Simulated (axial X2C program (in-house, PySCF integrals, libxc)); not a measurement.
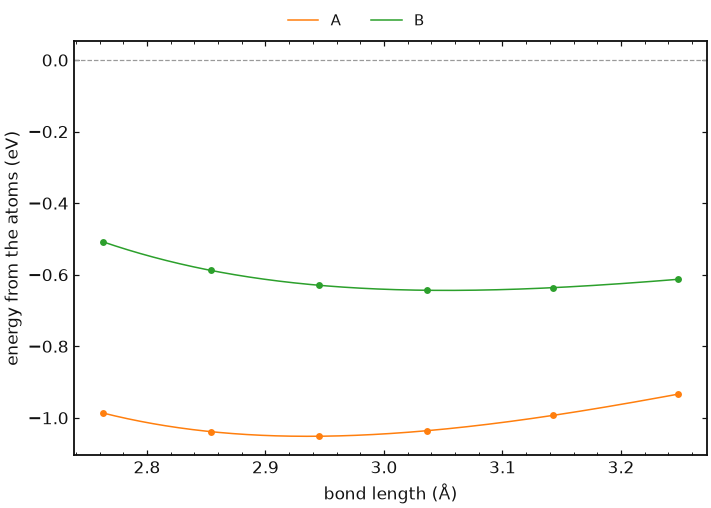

Energy from the atoms of AtCl⁻ without and with spin-orbit coupling, each for the lowest determinant of its search; each curve counts from its own atoms. Two-component run: Diatomic molecule, all-electron two-component X2C with atomic mean field, collinear spin, one determinant with the occupation by ω held, energies from the lowest atomic determinants, closed shells restricted. Computed with an in-house axial X2C program; basis dyall-acv3z and dyall-av3z; with the Gaunt term; method CCSD; correlated electrons 15; virtual cutoff 25 Eh; natural virtual spinors 90; charged fragment Cl-; Ω = 1/2. The other run uses one-electron spin-free X2C with complex orbitals, without the two-electron relativistic terms, so the difference isn't spin-orbit coupling alone; electrons beyond closed shells σ↑. Splines pass through the computed points, which are marked.

The curves are spin-free and two-component. Which is which?

A: spin-free (−0.99 eV at 2.76 Å); B: two-component (−0.51 eV at 2.76 Å).

Timing: of two timed runs behind this (inputs of 2 atoms), the shorter took 42 s of wall time and the longer 48 s, on one thread of Arm Neoverse V2. The hosts were shared with other jobs.
